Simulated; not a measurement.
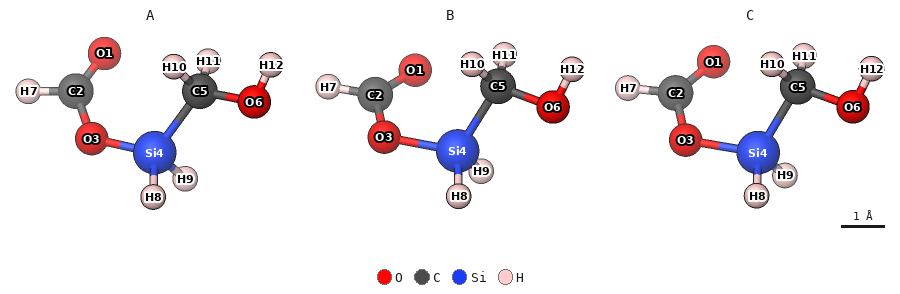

3 geometries from one relaxation of C2H6O3Si, in shuffled order. The picture is a ball-and-stick view, seen at a tilt.

The run was meant to prepare an end point of a later path (torsion) calculation, from a guessed geometry; whether the relaxed structure still is that end point isn't judged here.

The calculation used an electronic-structure code, RKS B3LYP/STO-3G. Settings: no spin polarisation; force threshold 0.015 eV/Å; at most 40 steps.

Put them in the order of the run, from the start to the converged end.

A, C, B. They are steps 0, 5, 12, at +32.4 kcal/mol, +0.53 kcal/mol relative to the last. The largest move after the best rigid fit is that of O1, 0.53 Å. Largest moves by element: O 0.53 Å, H 0.21 Å, C 0.12 Å, Si 0.09 Å. Some distances before and after: O3–Si4 1.582 → 1.754 Å, Si4–H9 1.553 → 1.447 Å, O1–C2 1.169 → 1.256 Å, O6–H12 0.968 → 1.029 Å. Among the angles between lasting bonds that change: C2–O3–Si4 125.2° → 110.1°, Si4–C5–O6 119.9° → 107.4°, O3–Si4–H8 109.5° → 102.4°. Among other motions, groups turn about O3–Si4 by about 20°. The energy falls by 32.4 kcal/mol in 11 accepted moves (12 points after the start). The largest force component goes from 6.5 to 0.012 eV/Å. The line search rejected the trial step at point 2 of the run, counted from 0.

Limits of the set-up: STO-3G is a minimal basis, so the numbers are rough.

Cost: the B3LYP/STO-3G relaxation behind this (12 atoms in its input) needed 30 s of wall time on one thread of Intel Xeon Platinum 8488C (Sapphire Rapids). Launch command: `dft run input.yaml --threads 1 --pin off --max-ram 2048MiB --backend cpu --events-out ev --progress --plain --runs-dir out`. The host was shared, so the time is rough. The program was a development build.
